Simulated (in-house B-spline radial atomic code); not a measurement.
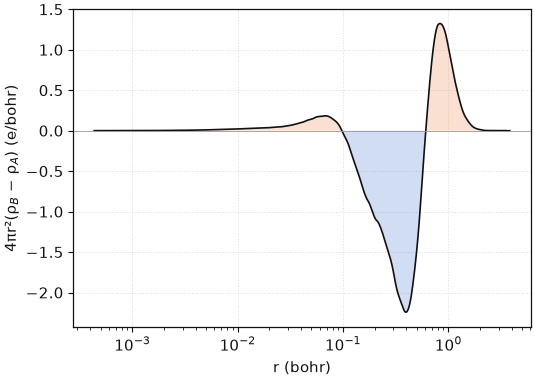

The palladium ion Pd⁸⁺ was computed in two configurations: [Ar] 3d9 4s2 4p6 4d3 (high spin); [Kr] 4d2 (high spin). Theory: scalar-relativistic (spin-free one-electron X2C) PBE, spin-polarised, spherical fractional occupations, Fermi nucleus, basis-set limit (computed with an in-house B-spline radial code). Radial functions and radii carry no picture-change correction.

The plot shows the radial density of run B less that of run A; on the logarithmic r axis, areas aren't charges.

Which run is A and which is B? Where does the charge move?

A is [Kr] 4d2 (high spin); B is [Ar] 3d9 4s2 4p6 4d3 (high spin). B holds 0.68 electrons more than A where the difference is positive (most at r = 0.83 bohr) and 0.68 electrons fewer where it is negative (most at r = 0.39 bohr), with no net change. The energy of B less that of A is 350.1 eV.

Cost: of two timed runs behind this, the shorter took 0.23 s of wall time and the longer 0.24 s, on one thread (processor not recorded).
